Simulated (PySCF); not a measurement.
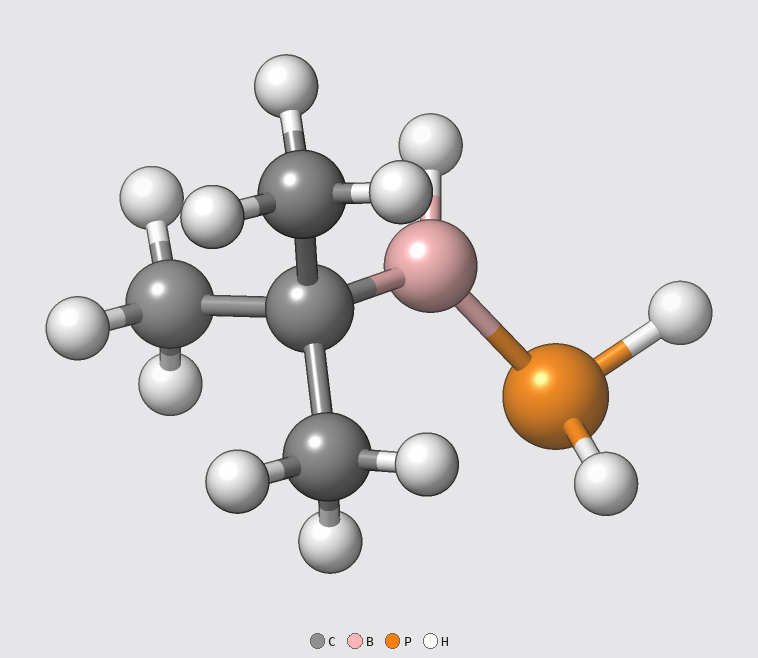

Rendered structure (ball-and-stick style). Every bond is drawn as one stick, whatever its order.

The geometry was computed by an optimisation with PBE0-D3(BJ)/def2-SVP. No frequency run is at hand to confirm it as a minimum.

What does the picture show?

Formula C4H12BP. As SMILES it reads `CC(C)(C)BP`. It has no ring. Among its groups: B–H bond. This geometry has C1 symmetry. Coordination: 4 C tetrahedral; 1 B trigonal planar; 1 P trigonal pyramidal.

More results for the same structure follow; atom numbers are the same in all pictures, views and colours differ.

Shape

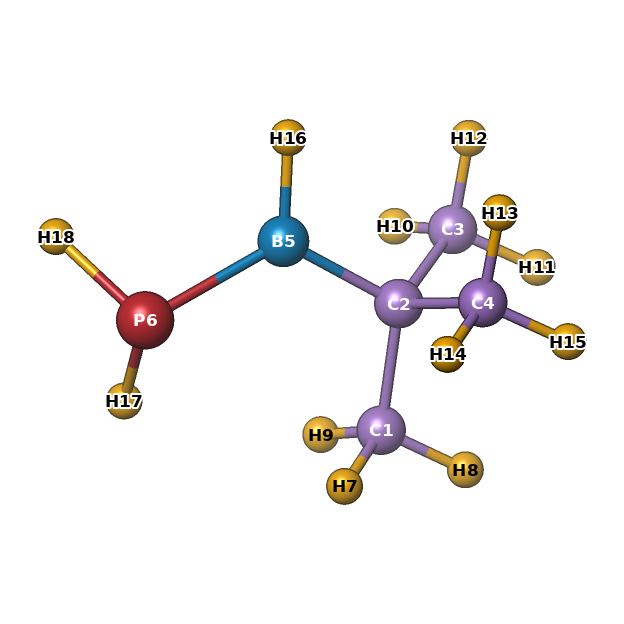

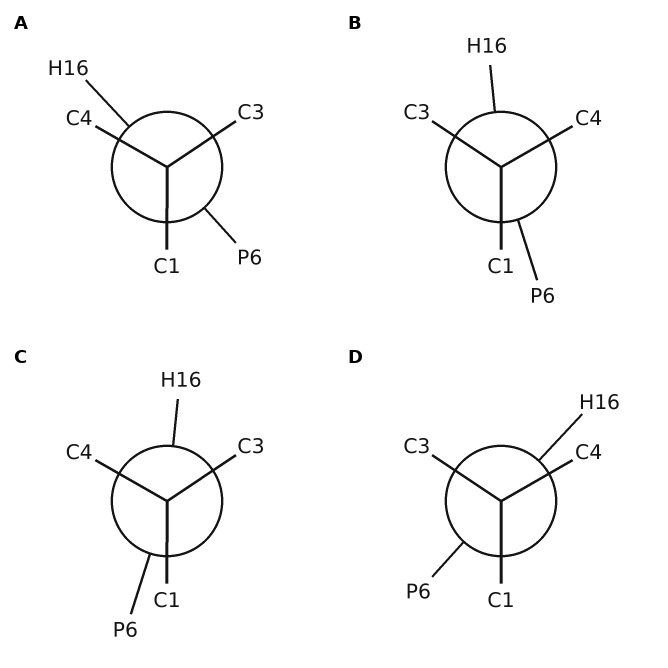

Distant atoms are faded towards the background colour. Bonds that would overlap in a projection are set slightly apart. No frequency run is at hand to confirm it as a minimum.

Question: Which Newman projection shows the view along C2–B5, with C2 in front?

Answer: C. The torsion angle C1–C2–B5–P6 is 18°, synperiplanar.

Excitation

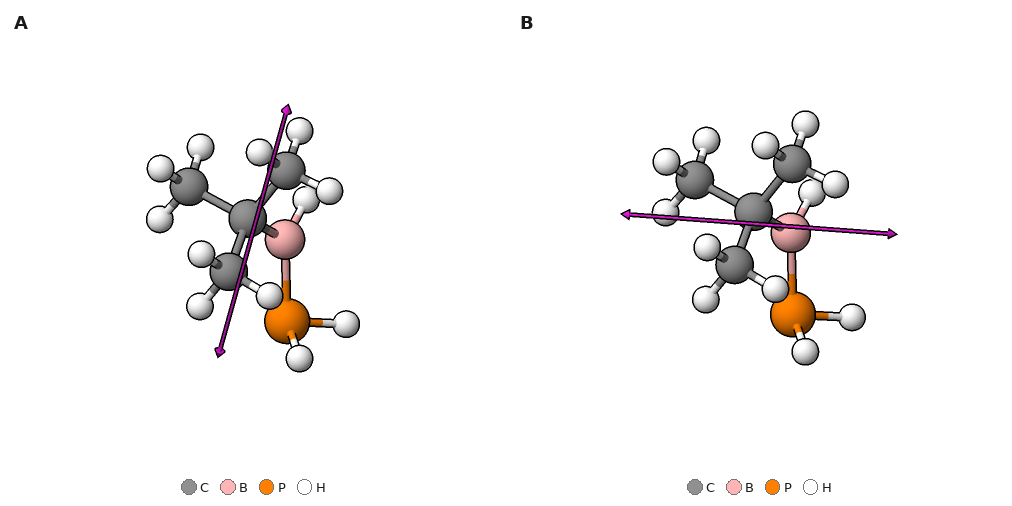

The double arrows show the directions of two transition dipoles from the ground state (lengths mean nothing). No frequency run is at hand to confirm it as a minimum. Level of theory: TDDFT CAM-B3LYP/def2-SVPD, vertical, IEF-PCM acetone (non-equilibrium linear response), core orbitals frozen in the response (PySCF 2.14.0).

Question: One belongs to singlet state 2 and one to singlet state 4. Which is which?

Answer: A: state 2, 5.66 eV (219 nm), oscillator strength 0.019, mainly HOMO−1 → LUMO (weight 0.83).
B: state 4, 6.63 eV (187 nm), oscillator strength 0.061, mainly HOMO → LUMO+1 (weight 0.66).

Charges

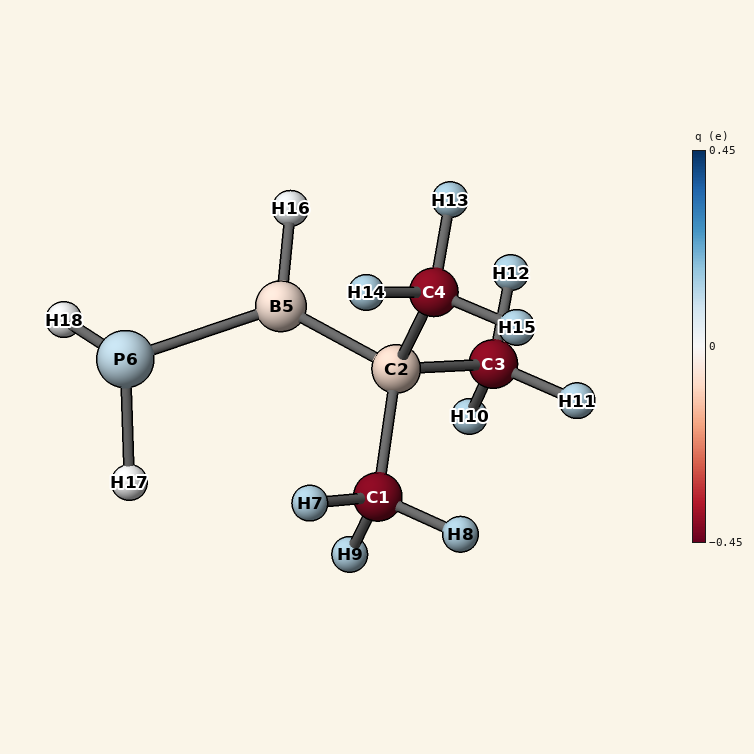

Atoms are coloured by their IAO charges. No frequency run is at hand to confirm it as a minimum. Level of theory: PBE0/pcSseg-1, gas phase (PySCF 2.14.0).

Question: Which atom carries the highest charge (most positive or least negative)?

Answer: H12, H13, H14 (0.14 e).

Question: And the lowest?

Answer: C1 (−0.40 e).

List the IAO charges.

```json
{"atom": "C1", "value (e)": "−0.40"}
{"atom": "C2", "value (e)": "−0.07"}
{"atom": "C3", "value (e)": "−0.39"}
{"atom": "C4", "value (e)": "−0.39"}
{"atom": "B5", "value (e)": "−0.06"}
{"atom": "P6", "value (e)": "0.11"}
{"atom": "H7", "value (e)": "0.13"}
{"atom": "H8", "value (e)": "0.13"}
{"atom": "H9", "value (e)": "0.13"}
{"atom": "H10", "value (e)": "0.13"}
{"atom": "H11", "value (e)": "0.13"}
{"atom": "H12", "value (e)": "0.14"}
{"atom": "H13", "value (e)": "0.14"}
{"atom": "H14", "value (e)": "0.14"}
{"atom": "H15", "value (e)": "0.13"}
{"atom": "H16", "value (e)": "0.02"}
{"atom": "H17", "value (e)": "0.00"}
{"atom": "H18", "value (e)": "0.01"}
```

Polarisability

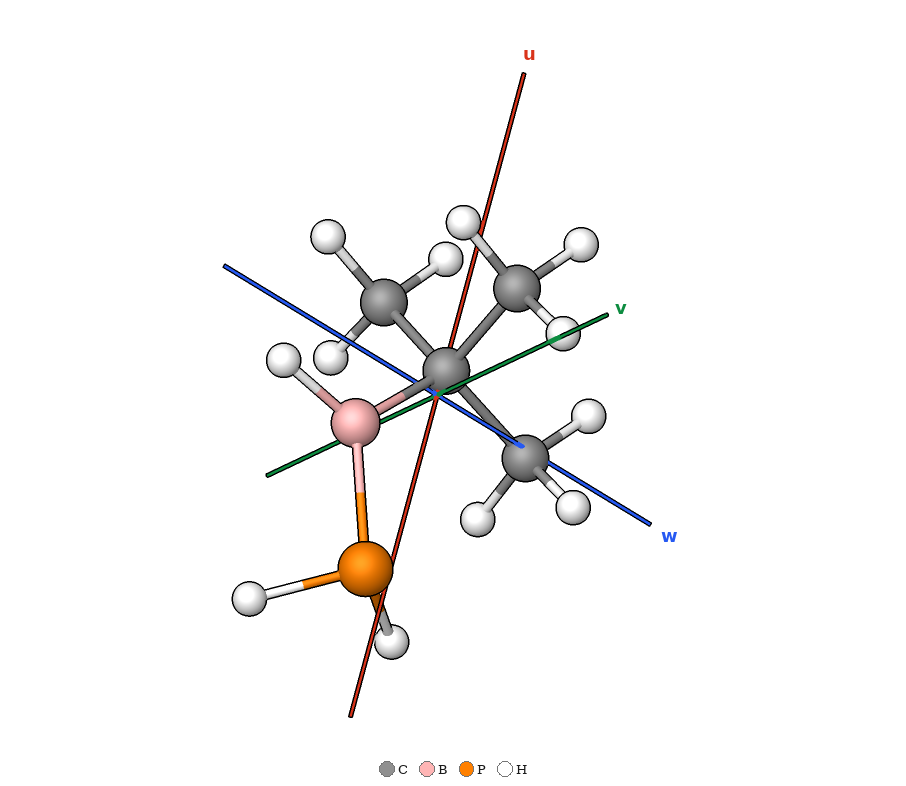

The lines u, v and w are the principal axes of the static dipole polarisability. No frequency run is at hand to confirm it as a minimum. Method: CAM-B3LYP/def2-SVPD (PySCF 2.14.0).

Question: Along which axis is the molecule most polarisable, and along which least?

Answer: Most along u, least along v.

Question: Give the three principal values.

Answer: u 108.6, v 82.2, w 86.3 bohr³; mean 92.4, anisotropy 24.6 bohr³.

Wall time of the runs with 18 atoms in the input: PBE0/pcSseg-1 NMR shielding, 40 s; PBE0-D3(BJ)/def2-SVP geometry optimisation, 2 min; TDDFT CAM-B3LYP/def2-SVPD (2 runs), 71 s to 4 min each. They ran on one thread of Arm Neoverse N1. This isn't a like-for-like benchmark. The hosts were shared with other jobs, which can slow a run.
